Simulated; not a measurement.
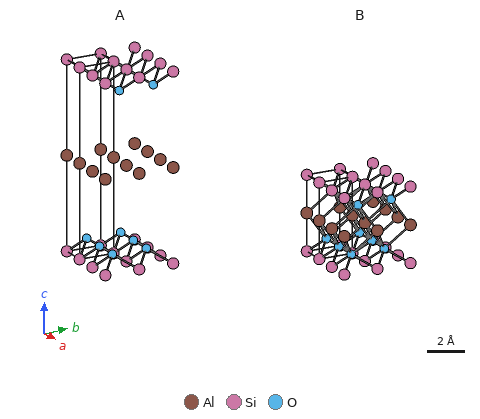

Two geometries of solid AlSiO2 (a generated structure, set up in P-3m1) (coarse preliminary run), drawn at one scale. One is the start of a relaxation, the other its converged end. A ball-and-stick model of the cell of the calculation, repeated 3 × 2 × 1 with one cell outlined, seen slightly off an axis.

Level of theory: DFT PBE, scalar-relativistic, plane waves, PAW. Settings: plane-wave cutoff 420 eV; k-point mesh 6 × 6 × 4; occupations gaussian; smearing width 0.1 eV; no spin polarisation; cell and atoms relaxed; force threshold 0.04 eV/Å; at most 70 steps.

Which one is relaxed?

Answer. Structure A is the relaxed one. The largest moves relative to the cell, 1.30 Å, are those of O atoms. Al and Si stay in place. Cell: a = b 2.612 → 2.681 Å (+2.6 %), c 4.307 → 10.800 Å (+150.8 %). Volume +164.0 %. Some distances before and after: Al–Si 2.153 → 5.400 Å, Al–O 1.970 → 4.740 Å, O–Si 1.749 → 1.800 Å. Near contacts open: Al–O (1.97 → 4.74 Å). The space group stays P-3m1 (No. 164). The energy falls by 15.280 eV per cell of the calculation in 37 accepted moves (44 points after the start). The largest force component goes from 2.2 to 0.012 eV/Å. Pressure: 242.16 GPa at the start and 0.08 GPa at the end. The SCF was repeated 7 times at an unchanged geometry on a basis and grid sized afresh for the cell, which shifted the energy by 1.442 eV per cell of the calculation at most. Cost: 70 s on 1 thread of Intel(R) Xeon(R) Platinum 8488C (Sapphire Rapids), on a shared host, peak memory 0.38 GiB.

Limits of the set-up: the k-point mesh may be coarse for a cell with partly filled bands.
